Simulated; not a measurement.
# Y2C(OH)2 MXene monolayer: electron bands

Y2C(OH)2 MXene monolayer, with a = 3.565 Å in the plane. The bands below were taken from a PBE calculation by the program (a plane-wave cutoff of 420 eV and 18 × 18 × 1 k-points). Zero is the top of the valence band.

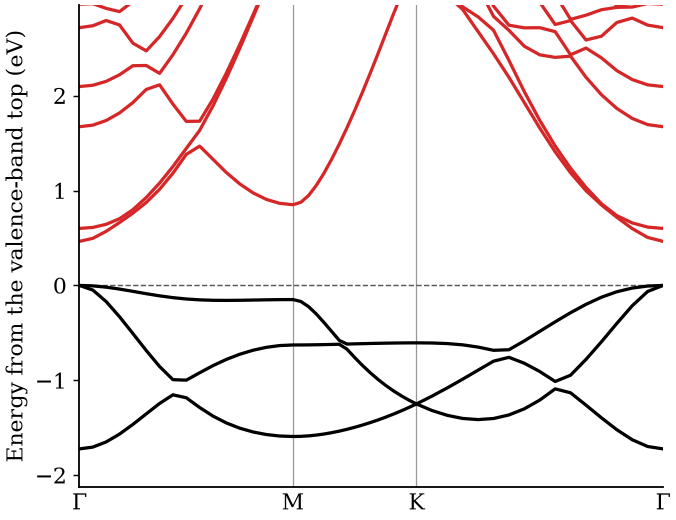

Both band edges lie at Γ on this path. The gap is 0.46 eV and direct on this path, to within 0.01 eV. The uppermost set of filled bands, three in number, spans 1.7 eV on these lines. PBE as a rule gives too small a gap, so the measured one is probably larger.

| point | highest filled (eV) | lowest empty (eV) | difference (eV) |
| --- | --- | --- | --- |
| Γ | 0.00 | 0.46 | 0.46 |
| M | −0.15 | 0.85 | 1.00 |
| K | −0.61 | 3.28 | 3.89 |

Some of these levels lie outside the frame of the plot.

Run time: 23 s on 2 threads of Arm Neoverse V2, shared host (SCF, bands and DOS, PBE-D3(BJ), Y2H2CO2, 7 atoms, k-mesh 18×18×1, cutoff 420 eV).
